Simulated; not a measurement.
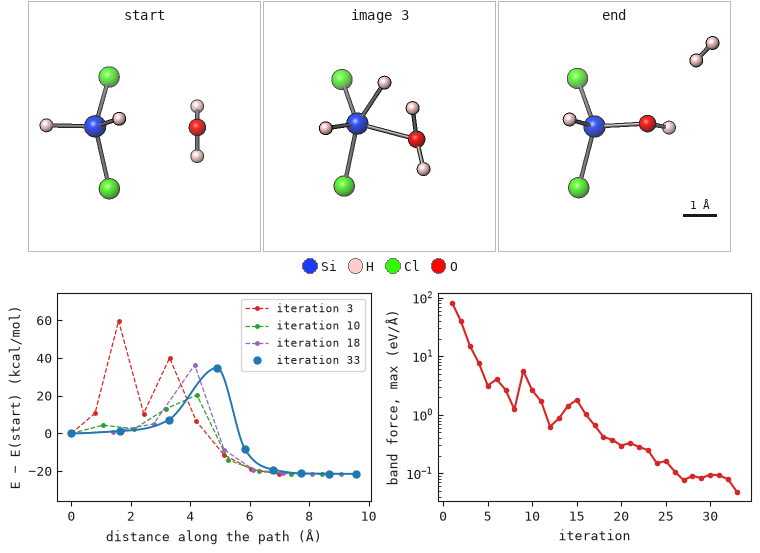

A nudged-elastic-band calculation for SiH4OCl2, made up at the start of SiH₂Cl₂ and H2O. Images are numbered from 0 (start) to 8 (end). The plot follows the band through its iterations. Style: ball-and-stick. Shown at a tilt.

Theory: RKS BLYP-D4/6-31G* in the program. Run with 7 movable images; climbing image; force threshold 0.05 eV/Å; iteration limit 60; starting path through a guess of the saddle point.

> How did the profile develop, and is the result final?

The result is final at these settings. The band converged in 33 iterations. The largest component of the band force went from 82 to 0.048 eV/Å. The climbing image converged on the top of the path. Its vibrational analysis gives one imaginary mode (1375i cm⁻¹), as a transition state must have. The first iteration put the highest image at 400.8 kcal/mol. The highest point, image 3, lies 34.8 kcal/mol above the start and 56.2 kcal/mol above the end; the end is at −21.5 kcal/mol relative to the start.

Limits of the set-up: the start holds two separate molecules, 2.8 Å apart at their closest, whose relative position is a soft coordinate.

The run took 10 min on 1 thread of Arm Neoverse V1, with other jobs on the host, peak memory 0.12 GiB.
